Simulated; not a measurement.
**AlFH7NSi2: density, localisation and related maps**

Input

```
crystal:
  periodic: [false, false, false]
  atoms:
    - { symbol: F, position_ang: [-1.4697, 1.9351, 1.6717] }
    - { symbol: Si, position_ang: [0.1001, 1.553, 1.48] }
    - { symbol: Al, position_ang: [0.2356, -0.768, 1.0952] }
    - { symbol: "N", position_ang: [-0.5296, -1.5537, -0.3997] }
    - { symbol: Si, position_ang: [0.0382, -0.7837, -1.8886] }
    - { symbol: H, position_ang: [0.844, 1.9288, 2.6987] }
    - { symbol: H, position_ang: [0.7002, 2.2738, 0.3334] }
    - { symbol: H, position_ang: [-0.09591, -2.44305, -0.07944] }
    - { symbol: H, position_ang: [-1.6111, -1.2956, -0.2871] }
    - { symbol: H, position_ang: [1.4898, -0.996, -1.9419] }
    - { symbol: H, position_ang: [-0.6263, -1.358, -3.0319] }
    - { symbol: H, position_ang: [-0.2269, 0.6748, -1.8145] }
basis:
  gaussian: { orbitals: def2-SVP }
hamiltonian:
  xc: pbe
relax:
  f_tol: 0.02
  max_steps: 50
output:
  orbitals: {}
```

Command:

```sh
dft run input.yaml --threads 2 --pin off --max-ram 3072MiB --backend cpu --events-out ev --progress --plain --runs-dir out
```

The fields are those of the run's last geometry, not of the input's.

Theory: RKS PBE/def2-SVP.

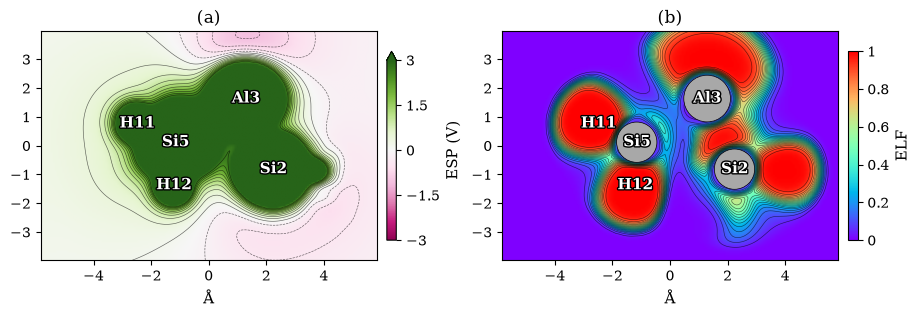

Figure 1. (a) electrostatic potential; (b) ELF on the plane of atoms H11, Si5 and H12. Grey discs cover the atomic cores in the ELF map.

Q: Interpret the plot.

A:
- The plane passes through Si, Al and H nuclei.
- Al–Si (2.63 Å): the ELF peaks at about 1 between the atoms; a shared electron pair.
- Si–H (1.50 Å): the ELF climbs to about 1 towards the hydrogen, as it does in any bond to H.
- The ELF also peaks beside Al3, away from the bonds: lone-pair regions.
- In this plane, outside the dense part of the molecule, the potential is most negative (−1.0 V) near N4, which lies off the plane.

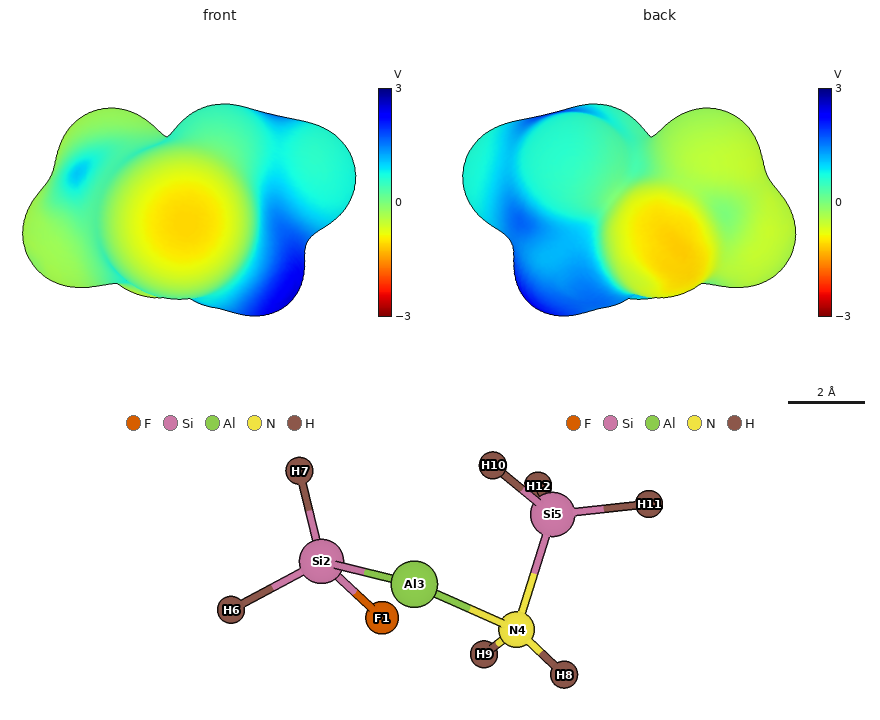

Figure 2. The molecular electrostatic potential painted on the density surface at 0.002 e/bohr³, seen from the front and from behind; the colour scale runs from red (negative) to blue (positive). The bare structure is drawn below in the same view.

Q: Which sites attract a positive test charge, and which a negative one?

A: A positive charge is drawn to the negative regions and a negative charge to the positive ones. The most negative region (about −1.1 V) lies over F1, the most positive (about +2.4 V) over H8.

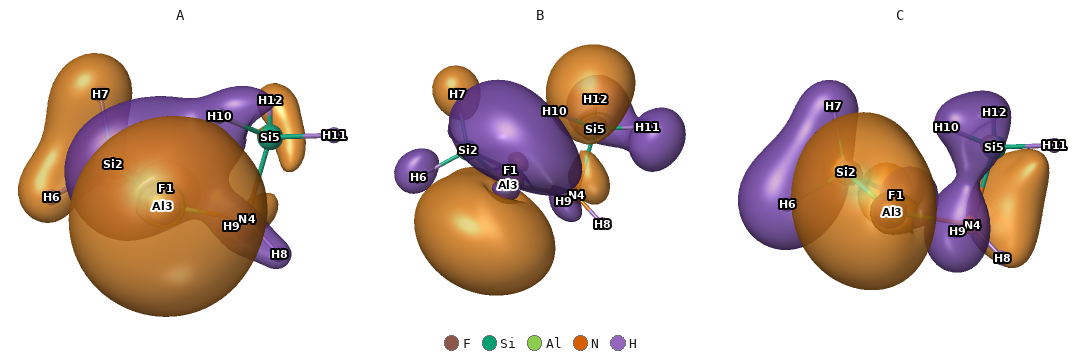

Figure 3. Three frontier orbitals at ±0.06 Å⁻³ᐟ² (orange and purple are the two phases), in no order.

Q: Order the three orbitals by energy and name them.

A: C is the HOMO−1 (−6.45 eV). It lies mainly on Al3 (about 40 %), Si2 (about 25 %), N4 (about 10 %) and H6 (about 10 %). A is the HOMO (−4.25 eV). Its weight (Hirshfeld) is mainly on Al3 (about 60 %) and Si2 (about 20 %). B is the LUMO (−1.99 eV). Its weight (Hirshfeld) is mainly on Al3 (about 55 %) and Si5 (about 15 %).

Q: What is the HOMO–LUMO gap?

A: 2.26 eV between the orbital energies.

The PBE/def2-SVP relaxation behind this (12 atoms in its input) took 3 min on 2 threads of AMD EPYC 7571, with a peak memory of 0.18 GiB. The host was shared, and the program was a development build.
